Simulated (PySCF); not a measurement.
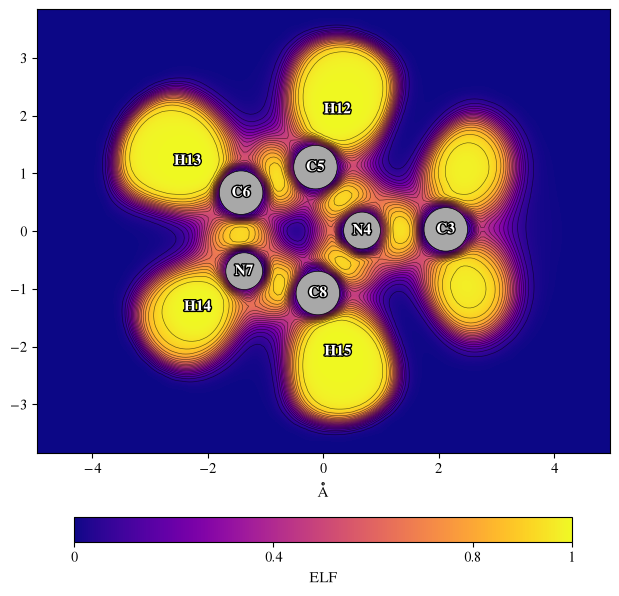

The picture shows: C$_{6}$H$_{7}$N$_{2}$ (SMILES C#CC[n+]1cc[nH]c1) (charge +1). Electron localisation function on the plane of atoms N4, C5 and H12. Grey discs cover the atomic cores.

Geometry: GFN2-xTB.

These are results of PySCF 2.14.0, PBE0/def2-SVPD, SCF density, gas phase, not measurements.

```yaml
atoms:
  - { symbol: C, position_ang: [-1.8676, 2.4956, -0.1864] }
  - { symbol: C, position_ang: [-1.7271, 1.3082, -0.1717] }
  - { symbol: C, position_ang: [-1.5284, -0.1327, -0.1536] }
  - { symbol: N, position_ang: [-0.1164, -0.4432, -0.0151] }
  - { symbol: C, position_ang: [0.5475, -0.5970, 1.1645] }
  - { symbol: C, position_ang: [1.8600, -0.8086, 0.8678] }
  - { symbol: N, position_ang: [1.9646, -0.7740, -0.4887] }
  - { symbol: C, position_ang: [0.7588, -0.5491, -1.0060] }
  - { symbol: H, position_ang: [-2.0209, 3.5347, -0.2014] }
  - { symbol: H, position_ang: [-1.9055, -0.5671, -1.0842] }
  - { symbol: H, position_ang: [-2.0714, -0.5676, 0.6904] }
  - { symbol: H, position_ang: [0.0554, -0.5481, 2.1150] }
  - { symbol: H, position_ang: [2.6975, -0.9769, 1.5140] }
  - { symbol: H, position_ang: [2.8196, -0.8998, -1.0150] }
  - { symbol: H, position_ang: [0.5295, -0.4663, -2.0514] }
```

Q: Describe what can be read from this map.

A: Atoms in the plane: C, N and H.
C–N (1.33 Å): the ELF peaks at about 0.90 between the atoms, as expected for a covalent bond.
N–H (1.01 Å): the ELF climbs to about 1 towards the hydrogen, as it does in any bond to H (a covalent bond by its length).
C–C (1.36 Å): the ELF peaks at about 0.95 between the atoms (a covalent bond).
C–N (1.45 Å): the ELF peaks at about 0.95 between the atoms; a covalent bond.
C–H (1.07 Å): the ELF climbs to about 1 towards the hydrogen (an ordinary covalent bond to hydrogen).

Timing: the TDDFT PBE0/def2-SVPD run behind this (15 atoms in its input) needed 37 s (wall time) on one thread of Arm Neoverse V1, with a peak memory of 0.88 GiB. The host was shared with other jobs.
